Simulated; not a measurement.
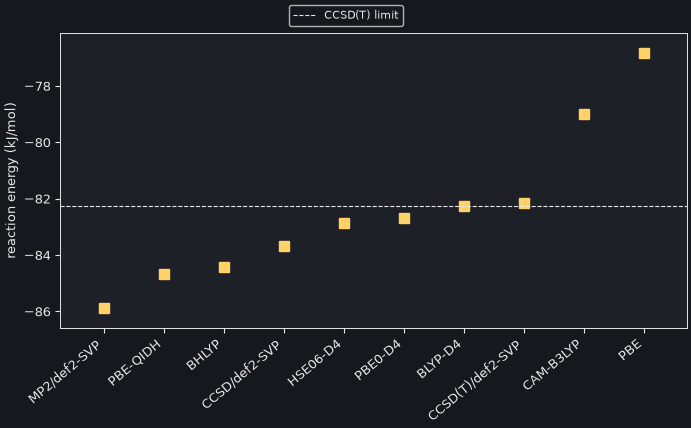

Electronic reaction energy of GeHCl₃ ([Cl][GeH]([Cl])[Cl]) + CH₅FSSi (FC([SiH3])S) → GeHSCl₃ ([SH][Ge]([Cl])([Cl])[Cl]) + CH₅FSi (FC[SiH3]) (SMILES in brackets) at several levels (functionals in def2-TZVPP unless a basis is named), isolated molecules at PBE0-D4 triple-zeta geometries, minima by their frequencies, no zero-point or thermal terms. The line is frozen-core CCSD(T) at the basis limit (MP2 extrapolated from triple and quadruple zeta, plus CCSD(T) less MP2 in a smaller set). PBE-QIDH holds a correlation term that converges slowly with the basis, so part of the distance to the limit is basis error. No dispersion term is added to PBE-QIDH, BHLYP, CAM-B3LYP and PBE. The distance of MP2/def2-SVP, CCSD/def2-SVP and CCSD(T)/def2-SVP to the limit includes basis error.

Question: What do zero-point energy and temperature add?

Answer: Zero-point change 4.3 kJ/mol; at 298.15 K and 1 bar the CCSD(T) limit plus thermal terms gives an enthalpy of reaction of −75.6 and a free energy of −81.7 kJ/mol (harmonic PBE0-D4 modes, ideal gas).

Question: Give the values.

Answer:
| level | kJ/mol | less CCSD(T) limit |
| --- | --- | --- |
| MP2/def2-SVP | −85.9 | −3.6 |
| PBE-QIDH | −84.7 | −2.4 |
| BHLYP | −84.4 | −2.2 |
| CCSD/def2-SVP | −83.7 | −1.4 |
| HSE06-D4 | −82.8 | −0.6 |
| PBE0-D4 | −82.7 | −0.4 |
| BLYP-D4 | −82.3 | 0.0 |
| CCSD(T)/def2-SVP | −82.2 | 0.1 |
| CAM-B3LYP | −79.0 | 3.2 |
| PBE | −76.8 | 5.4 |
| CCSD(T) limit | −82.3 | 0.0 |

Caveats: no scalar relativity up to krypton; outer-core shells are correlated without core-valence functions, which makes the correlated values less sure.
